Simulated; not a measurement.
# Run report: Si$_{18}$N$_{23}$ (charge +3), geometry relaxation (part 1 of 2)

Si$_{18}$N$_{23}$ (defect cell, 41 atoms in the cell, total charge +3), computed with DFT, PBEsol, PAW, plane waves.

Figures and captions count atoms from 1; the log counts them from 0 in places.

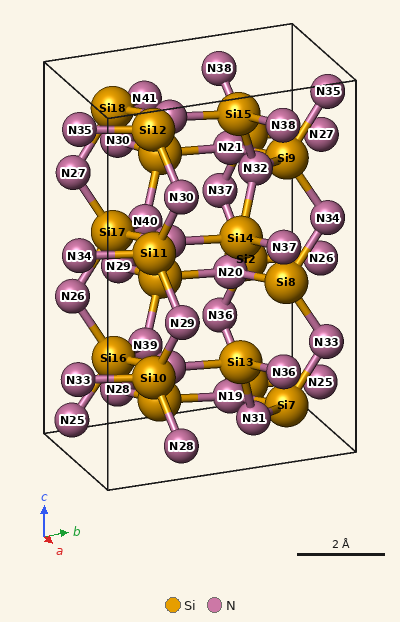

*The starting structure (ball-and-stick view of the cell of the calculation, seen slightly off an axis; atoms are numbered from 1 in the order of the input). An atom can appear more than once, as a periodic image.*

Near neighbours in the periodic cell (some may lie outside the picture): Si has 4 N at 1.69 to 1.80 Å; Si has 3 N at 1.70 to 1.77 Å; N has 3 Si at 1.69 to 1.80 Å.

Key numbers

| quantity | value |
| --- | --- |
| outcome | converged |
| electrons treated | 184 |
| free energy | −19963.6386 eV |
| Fermi energy | 8.287 eV |
| largest force (length of the vector) at the end | 0.022 eV/Å |
| hardware | 1 × NVIDIA H100 80GB HBM3, 4 threads of AMD EPYC, 65 GiB of memory available, shared host |
| wall time | 23 s (CPU time 25 s) |
| peak memory | 1.2 GiB |

The cell is charged and computed with a neutralising background, so its energy and pressure depend on the cell and aren't those of a real crystal. The k-point mesh is coarse for a cell of this size, so the results may not be converged.

Input
```yaml
crystal:
  lattice:
    - [7.624715, 0.000000, 0.000000]
    - [-3.812357, 6.603197, 0.000000]
    - [0.000000, 0.000000, 8.731299]
  atoms:
    - { symbol: Si, position: [0.176301, 0.770415, 0.084486] }
    - { symbol: Si, position: [0.173991, 0.768624, 0.416432] }
    - { symbol: Si, position: [0.172491, 0.769721, 0.752428] }
    - { symbol: Si, position: [0.232679, 0.405392, 0.085087] }
    - { symbol: Si, position: [0.234921, 0.407827, 0.415539] }
    - { symbol: Si, position: [0.232351, 0.407870, 0.748011] }
    - { symbol: Si, position: [0.592775, 0.824900, 0.081666] }
    - { symbol: Si, position: [0.591391, 0.824531, 0.412950] }
    - { symbol: Si, position: [0.595569, 0.825126, 0.748513] }
    - { symbol: Si, position: [0.822675, 0.230847, 0.252476] }
    - { symbol: Si, position: [0.825860, 0.231513, 0.586908] }
    - { symbol: Si, position: [0.824995, 0.228303, 0.919676] }
    - { symbol: Si, position: [0.768064, 0.594489, 0.248172] }
    - { symbol: Si, position: [0.771571, 0.595386, 0.583643] }
    - { symbol: Si, position: [0.763756, 0.587588, 0.916033] }
    - { symbol: Si, position: [0.406902, 0.176026, 0.247591] }
    - { symbol: Si, position: [0.405206, 0.173046, 0.586121] }
    - { symbol: Si, position: [0.404263, 0.172860, 0.919904] }
    - { symbol: N, position: [0.331181, 0.664245, 0.083184] }
    - { symbol: N, position: [0.335197, 0.664299, 0.418385] }
    - { symbol: N, position: [0.328484, 0.665977, 0.751451] }
    - { symbol: N, position: [0.667186, 0.330963, 0.245397] }
    - { symbol: N, position: [0.665525, 0.331470, 0.582996] }
    - { symbol: N, position: [0.669178, 0.334909, 0.919077] }
    - { symbol: N, position: [0.329526, 0.027696, 0.083667] }
    - { symbol: N, position: [0.330010, 0.030062, 0.416539] }
    - { symbol: N, position: [0.332106, 0.032198, 0.749514] }
    - { symbol: N, position: [0.972354, 0.303342, 0.083785] }
    - { symbol: N, position: [0.974432, 0.306750, 0.415693] }
    - { symbol: N, position: [0.974697, 0.302751, 0.753696] }
    - { symbol: N, position: [0.697336, 0.664980, 0.080114] }
    - { symbol: N, position: [0.700476, 0.671746, 0.752084] }
    - { symbol: N, position: [0.666419, 0.966557, 0.249991] }
    - { symbol: N, position: [0.669787, 0.970393, 0.583635] }
    - { symbol: N, position: [0.670003, 0.970896, 0.923053] }
    - { symbol: N, position: [0.029008, 0.700838, 0.251243] }
    - { symbol: N, position: [0.031709, 0.700834, 0.586890] }
    - { symbol: N, position: [0.026244, 0.698831, 0.914280] }
    - { symbol: N, position: [0.297335, 0.331556, 0.249601] }
    - { symbol: N, position: [0.301584, 0.329767, 0.582528] }
    - { symbol: N, position: [0.299015, 0.327656, 0.914405] }
  symmetry: { detect: false }
kpoints:
  mp_grid: { grid: [1, 1, 1], shift: [0.25, 0.25, 0.25] }
hamiltonian:
  xc: pbesol
total_charge: 3
scf:
  occupations: { method: fermi_dirac, width: 0.01 }
relax:
  f_tol: 0.03
  max_steps: 80
  escape_saddle: false
  adjacent_minimum: "off"
output:
  forces: true
  eigenvalues: true
  populations: true
  charged_corrections: { epsilon: 8 }
  write_density: true
  write_potential: true
  elf: true
  volumetric_format: npy
```

Launch command:
```bash
dft run in.yaml --threads 4 --pin off --max-ram 61750MiB --runs-dir r --events-out ev --progress --plain --backend cuda --devices 0, --max-vram 37GiB
```

Output
```
Pseudopotentials: kind: paw
Functional definition: PBEsol
  exchange = pbesol_x
  correlation = pbesol_c
Crystal: 41 atoms, lattice volume = 439.599 Å³
Basis set: ecut = 420 eV, 8663 PW (Γ), exchange–correlation on 108×108×120 points (8 copies of the dense FFT grid, shifted against one another)
Bands: 133, of which v1, the nominal top of the filled ones, is band 92 counted from 1 (91 counted from 0)
Symmetry: 1 space group operations
k-points: 1
Non-local potential: Si, projectors of the file, l = 0: 2, l = 1: 2, l = 2: 2
Non-local potential: N, projectors of the file, l = 0: 2, l = 1: 2, l = 2: 1
PAW form: soft (Blöchl's): semilocal exchange-correlation on the pseudo side does not see the compensation charge
PAW frozen core: Si, regenerated for the run's functional, and the local potential with it (the file was generated under x = pbe(κ = 0.804, μ = 0.2195149727645171), c = pbe(β = 0.06672455060314922))
PAW frozen core: N, regenerated for the run's functional, and the local potential with it (the file was generated under x = pbe(κ = 0.804, μ = 0.2195149727645171), c = pbe(β = 0.06672455060314922))
PAW one-centre angular grid: Si, 110 points (default); XC on 64 Gauss nodes
PAW one-centre angular grid: N, 110 points (default); XC on 64 Gauss nodes
Initial density: superposition of atomic densities (neutral atoms scaled as one to the charged cell's electrons: chi_scale 0, normalization atom), corrected by the library's trained network
Initial wavefunctions: pseudopotential atomic-orbital guess
Functional: x = pbesol(κ = 0.804, μ = 0.12345679012345678), c = pbesol(β = 0.046)
SCF iter   1: F=—  HF=-19962.642845 eV  |F-HF|=—  |Δ(HF+E_count)|=         —  Δρ=2.00e-2  dr2=6.22e0  ethr=1.77e-3  ⟨swp⟩=6.0  Hψ=625  notcnv=0  defer=29
preconditioner: auto → Resta (q_TF=auto, 2.360 Å⁻¹)  ε∞=4.0  [insulator: Δε(μ)=0.309 eV  Ē_g=13.868 eV  σ=0.010 eV  W_gap=1.00  n_scr=96 (ndim 8)  ℏωp=24.0 eV  f_vac=0.034  D(μ)=0.00/eV (n_scr^D=0)  ε∞_Penn≈4.0]
SCF iter   2: F=—  HF=-19961.820692 eV  |F-HF|=—  |Δ(HF+E_count)|=   8.22e-1  Δρ=1.68e-2  dr2=2.06e0  ethr=1.77e-3  ⟨swp⟩=4.0  Hψ=227  notcnv=0  defer=35
SCF iter   3: F=—  HF=-19961.854855 eV  |F-HF|=—  |Δ(HF+E_count)|=   3.42e-2  Δρ=2.63e-2  dr2=5.21e0  ethr=1.12e-3  ⟨swp⟩=3.0  Hψ=190  notcnv=0  defer=35  recentre
SCF iter   4: F=—  HF=-19961.681306 eV  |F-HF|=—  |Δ(HF+E_count)|=   1.74e-1  Δρ=1.18e-2  dr2=1.01e0  ethr=1.12e-3  ⟨swp⟩=1.0  Hψ=153  notcnv=0  defer=35
SCF iter   5: F=—  HF=-19961.615390 eV  |F-HF|=—  |Δ(HF+E_count)|=   6.59e-2  Δρ=9.29e-3  dr2=6.85e-1  ethr=5.51e-4  ⟨swp⟩=2.0  Hψ=99  notcnv=0  defer=35
SCF iter   6: F=—  HF=-19961.582906 eV  |F-HF|=—  |Δ(HF+E_count)|=   3.25e-2  Δρ=6.61e-3  dr2=2.81e-1  ethr=3.72e-4  ⟨swp⟩=1.0  Hψ=98  notcnv=0  defer=35
SCF iter   7: F=—  HF=-19961.571243 eV  |F-HF|=—  |Δ(HF+E_count)|=   1.17e-2  Δρ=9.30e-3  dr2=6.15e-1  ethr=1.53e-4  ⟨swp⟩=2.0  Hψ=133  notcnv=0  defer=35
SCF iter   8: F=—  HF=-19961.552549 eV  |F-HF|=—  |Δ(HF+E_count)|=   1.87e-2  Δρ=2.82e-3  dr2=5.31e-2  ethr=1.53e-4  ⟨swp⟩=1.0  Hψ=98  notcnv=0  defer=35
SCF iter   9: F=—  HF=-19961.547659 eV  |F-HF|=—  |Δ(HF+E_count)|=   4.89e-3  Δρ=1.22e-3  dr2=8.33e-3  ethr=2.89e-5  ⟨swp⟩=1.0  Hψ=98  notcnv=0  defer=35
SCF iter  10: F=—  HF=-19961.549306 eV  |F-HF|=—  |Δ(HF+E_count)|=   1.65e-3  Δρ=6.95e-4  dr2=3.65e-3  ethr=4.53e-6  ⟨swp⟩=1.0  Hψ=133  notcnv=0  defer=35
SCF iter  11: F=—  HF=-19961.549377 eV  |F-HF|=—  |Δ(HF+E_count)|=   7.07e-5  Δρ=7.61e-4  dr2=4.39e-3  ethr=1.98e-6  ⟨swp⟩=1.0  Hψ=98  notcnv=0  defer=35
SCF iter  12: F=—  HF=-19961.549284 eV  |F-HF|=—  |Δ(HF+E_count)|=   9.26e-5  Δρ=1.78e-4  dr2=2.33e-4  ethr=1.98e-6  ⟨swp⟩=1.0  Hψ=98  notcnv=0  defer=35
SCF iter  13: F=—  HF=-19961.549336 eV  |F-HF|=—  |Δ(HF+E_count)|=   5.14e-5  Δρ=1.87e-4  dr2=2.84e-4  ethr=1.27e-7  ⟨swp⟩=3.0  Hψ=156  notcnv=0  defer=35
SCF iter  14: F=—  HF=-19961.549359 eV  |F-HF|=—  |Δ(HF+E_count)|=   2.31e-5  Δρ=6.20e-5  dr2=3.19e-5  ethr=1.27e-7  ⟨swp⟩=1.0  Hψ=98  notcnv=0  defer=35
SCF iter  15: F=—  HF=-19961.549381 eV  |F-HF|=—  |Δ(HF+E_count)|=   2.20e-5  Δρ=7.10e-5  dr2=3.61e-5  ethr=1.22e-8  ⟨swp⟩=23.0  Hψ=1538  notcnv=0
SCF iter  16: F=-19961.549380 eV  HF=-19961.549387 eV  |F-HF|=6.35e-6  |Δ(HF+E_count)|=   5.96e-6  Δρ=4.42e-5  dr2=1.33e-5  ethr=1.22e-8  ⟨swp⟩=15.0  Hψ=1482  notcnv=0
SCF 1 converged in 16 iterations: F = -19961.549380 eV  dr2 = 1.33e-5
  greatest PAW one-centre occupation: 0.793 electrons in one spin orbital (limit 2), on the N atom at site 20 (counted from 0), in its partial waves of l = 0
relax step   1: F+E_penalty+E_count = -19961.54938028 eV  Δ(F+E_penalty+E_count) = +0.000e0 eV  max|allowed force component| = 1.913e0 eV/Å  Δτ_max = 0.0000 Å  (16 SCF iters, dr2 threshold 2.25e-5 eV, accepted)
Initial density: handed on by an earlier stage of this run
Initial wavefunctions: those handed on with the density
iter 1 solved again at ethr=1.12e-4 eV; its pass at ethr=3.10e-3 eV (dr2=2.06e-1 eV) is discarded
SCF iter   1: F=—  HF=-19962.096507 eV  |F-HF|=—  |Δ(HF+E_count)|=         —  Δρ=6.07e-3  dr2=2.10e-1  ethr=1.12e-4  ⟨swp⟩=2.0  Hψ=375  notcnv=0  defer=36
preconditioner: auto → LDOS  [insulator: Δε(μ)=0.096 eV  Ē_g=13.761 eV  σ=0.010 eV  W_gap=0.98  n_scr=96 (ndim 8)  ℏωp=24.0 eV  f_vac=0.038  D(μ)=3.28/eV (n_scr^D=8)  ε∞_Penn≈4.0  β→1.0]
relax step   2: F+E_penalty+E_count = -19962.04881708 eV  Δ(F+E_penalty+E_count) = -4.994e-1 eV  max|allowed force component| = 1.241e0 eV/Å  Δτ_max = 0.0394 Å  (7 SCF iters, dr2 threshold 1.00e-4 eV, accepted)
preconditioner: auto → Resta (q_TF=auto, 2.360 Å⁻¹)  ε∞=4.0  [insulator: Δε(μ)=0.256 eV  Ē_g=13.797 eV  σ=0.010 eV  W_gap=1.00  n_scr=96 (ndim 8)  ℏωp=24.0 eV  f_vac=0.037  D(μ)=0.00/eV (n_scr^D=0)  ε∞_Penn≈4.0]
relax step   3: F+E_penalty+E_count = -19962.45076688 eV  Δ(F+E_penalty+E_count) = -4.019e-1 eV  max|allowed force component| = 6.615e-1 eV/Å  Δτ_max = 0.1533 Å  (9 SCF iters, dr2 threshold 9.63e-5 eV, accepted)
preconditioner: auto → Resta (q_TF=auto, 2.360 Å⁻¹)  ε∞=4.0  [insulator: Δε(μ)=0.745 eV  Ē_g=13.856 eV  σ=0.010 eV  W_gap=1.00  n_scr=96 (ndim 8)  ℏωp=24.0 eV  f_vac=0.040  D(μ)=0.00/eV (n_scr^D=0)  ε∞_Penn≈4.0]
relax step   4: F+E_penalty+E_count = -19962.69914083 eV  Δ(F+E_penalty+E_count) = -2.484e-1 eV  max|allowed force component| = 8.561e-1 eV/Å  Δτ_max = 0.2000 Å  (8 SCF iters, dr2 threshold 1.00e-4 eV, accepted)
preconditioner: auto → Resta (q_TF=auto, 2.360 Å⁻¹)  ε∞=4.0  [insulator: Δε(μ)=0.999 eV  Ē_g=13.872 eV  σ=0.010 eV  W_gap=1.00  n_scr=96 (ndim 8)  ℏωp=24.0 eV  f_vac=0.041  D(μ)=0.00/eV (n_scr^D=0)  ε∞_Penn≈4.0]
relax step   5: F+E_penalty+E_count = -19963.00907353 eV  Δ(F+E_penalty+E_count) = -3.099e-1 eV  max|allowed force component| = 7.711e-1 eV/Å  Δτ_max = 0.1950 Å  (6 SCF iters, dr2 threshold 1.00e-4 eV, accepted)
preconditioner: auto → Resta (q_TF=auto, 2.360 Å⁻¹)  ε∞=4.0  [insulator: Δε(μ)=1.390 eV  Ē_g=13.901 eV  σ=0.010 eV  W_gap=1.00  n_scr=96 (ndim 8)  ℏωp=24.0 eV  f_vac=0.044  D(μ)=0.00/eV (n_scr^D=0)  ε∞_Penn≈4.0]
relax step   6: F+E_penalty+E_count = -19963.35599081 eV  Δ(F+E_penalty+E_count) = -3.469e-1 eV  max|allowed force component| = 9.199e-1 eV/Å  Δτ_max = 0.1952 Å  (6 SCF iters, dr2 threshold 1.00e-4 eV, accepted)
preconditioner: auto → Resta (q_TF=auto, 2.360 Å⁻¹)  ε∞=4.0  [insulator: Δε(μ)=1.822 eV  Ē_g=13.936 eV  σ=0.010 eV  W_gap=1.00  n_scr=96 (ndim 8)  ℏωp=24.0 eV  f_vac=0.051  D(μ)=0.00/eV (n_scr^D=0)  ε∞_Penn≈4.0]
relax step   7: F+E_penalty+E_count = -19963.46357311 eV  Δ(F+E_penalty+E_count) = -1.076e-1 eV  max|allowed force component| = 1.847e0 eV/Å  Δτ_max = 0.1904 Å  (6 SCF iters, dr2 threshold 1.00e-4 eV, accepted)
preconditioner: auto → Resta (q_TF=auto, 2.360 Å⁻¹)  ε∞=4.0  [insulator: Δε(μ)=1.418 eV  Ē_g=13.908 eV  σ=0.010 eV  W_gap=1.00  n_scr=96 (ndim 8)  ℏωp=24.0 eV  f_vac=0.047  D(μ)=0.00/eV (n_scr^D=0)  ε∞_Penn≈4.0]
relax step   8: F+E_penalty+E_count = -19963.59324150 eV  Δ(F+E_penalty+E_count) = -1.297e-1 eV  max|allowed force component| = 3.359e-1 eV/Å  Δτ_max = 0.1045 Å  (5 SCF iters, dr2 threshold 1.00e-4 eV, accepted)
preconditioner: auto → Resta (q_TF=auto, 2.360 Å⁻¹)  ε∞=4.0  [insulator: Δε(μ)=1.761 eV  Ē_g=13.904 eV  σ=0.010 eV  W_gap=1.00  n_scr=96 (ndim 8)  ℏωp=24.0 eV  f_vac=0.048  D(μ)=0.00/eV (n_scr^D=0)  ε∞_Penn≈4.0]
relax step   9: F+E_penalty+E_count = -19963.53054210 eV  Δ(F+E_penalty+E_count) = +6.270e-2 eV  max|allowed force component| = 3.825e-1 eV/Å  Δτ_max = 0.1047 Å  (7 SCF iters, dr2 threshold 7.05e-6 eV, rejected (line search))
preconditioner: auto → Resta (q_TF=auto, 2.360 Å⁻¹)  ε∞=4.0  [insulator: Δε(μ)=1.590 eV  Ē_g=13.928 eV  σ=0.010 eV  W_gap=1.00  n_scr=96 (ndim 8)  ℏωp=24.0 eV  f_vac=0.048  D(μ)=0.00/eV (n_scr^D=0)  ε∞_Penn≈4.0]
SCF iter   7: F=—  HF=-19963.623596 eV  |F-HF|=—  |Δ(HF+E_count)|=   1.06e-5  Δρ=2.15e-5  dr2=2.48e-6  ethr=5.55e-9  ⟨swp⟩=2.0  Hψ=178  notcnv=0  defer=36
SCF iter   8: F=—  HF=-19963.623598 eV  |F-HF|=—  |Δ(HF+E_count)|=   1.43e-6  Δρ=9.17e-6  dr2=4.19e-7  ethr=1.35e-9  ⟨swp⟩=2.0  Hψ=181  notcnv=0  defer=36
SCF iter   9: F=-19963.623598 eV  HF=-19963.623598 eV  |F-HF|=9.40e-8  |Δ(HF+E_count)|=   3.08e-7  Δρ=3.25e-6  dr2=6.32e-8  ethr=5.43e-11  ⟨swp⟩=24.0  Hψ=1666  notcnv=0
SCF 10 converged in 9 iterations: F = -19963.623598 eV  dr2 = 6.32e-8
  greatest PAW one-centre occupation: 0.794 electrons in one spin orbital (limit 2), on the N atom at site 21 (counted from 0), in its partial waves of l = 0
relax step  10: F+E_penalty+E_count = -19963.62359808 eV  Δ(F+E_penalty+E_count) = -3.036e-2 eV  max|allowed force component| = 3.386e-1 eV/Å  Δτ_max = 0.0469 Å  (9 SCF iters, accepted)
SCF iter   1: F=—  HF=-19963.643682 eV  |F-HF|=—  |Δ(HF+E_count)|=         —  Δρ=1.91e-3  dr2=1.77e-2  ethr=5.94e-5  ⟨swp⟩=3.0  Hψ=263  notcnv=0  defer=36
preconditioner: auto → Resta (q_TF=auto, 2.360 Å⁻¹)  ε∞=4.0  [insulator: Δε(μ)=1.655 eV  Ē_g=13.908 eV  σ=0.010 eV  W_gap=1.00  n_scr=96 (ndim 8)  ℏωp=24.0 eV  f_vac=0.049  D(μ)=0.00/eV (n_scr^D=0)  ε∞_Penn≈4.0]
SCF iter   2: F=—  HF=-19963.639020 eV  |F-HF|=—  |Δ(HF+E_count)|=   4.66e-3  Δρ=7.87e-4  dr2=2.63e-3  ethr=9.61e-6  ⟨swp⟩=3.0  Hψ=235  notcnv=0  defer=36
SCF iter   3: F=—  HF=-19963.638037 eV  |F-HF|=—  |Δ(HF+E_count)|=   9.84e-4  Δρ=3.06e-4  dr2=3.46e-4  ethr=1.43e-6  ⟨swp⟩=2.0  Hψ=169  notcnv=0  defer=36
SCF iter   4: F=—  HF=-19963.637973 eV  |F-HF|=—  |Δ(HF+E_count)|=   6.35e-5  Δρ=7.97e-5  dr2=3.66e-5  ethr=1.88e-7  ⟨swp⟩=2.0  Hψ=176  notcnv=0  defer=36
SCF iter   5: F=-19963.637970 eV  HF=-19963.637973 eV  |F-HF|=2.86e-6  |Δ(HF+E_count)|=   1.36e-7  Δρ=3.34e-5  dr2=5.66e-6  ethr=3.89e-9  ⟨swp⟩=22.0  Hψ=1505  notcnv=0
SCF 11 converged in 5 iterations: F = -19963.637970 eV  dr2 = 5.66e-6
  greatest PAW one-centre occupation: 0.795 electrons in one spin orbital (limit 2), on the N atom at site 22 (counted from 0), in its partial waves of l = 0
relax step  11: F+E_penalty+E_count = -19963.63797032 eV  Δ(F+E_penalty+E_count) = -1.437e-2 eV  max|allowed force component| = 5.801e-2 eV/Å  Δτ_max = 0.0240 Å  (5 SCF iters, dr2 threshold 7.17e-6 eV, accepted)
```
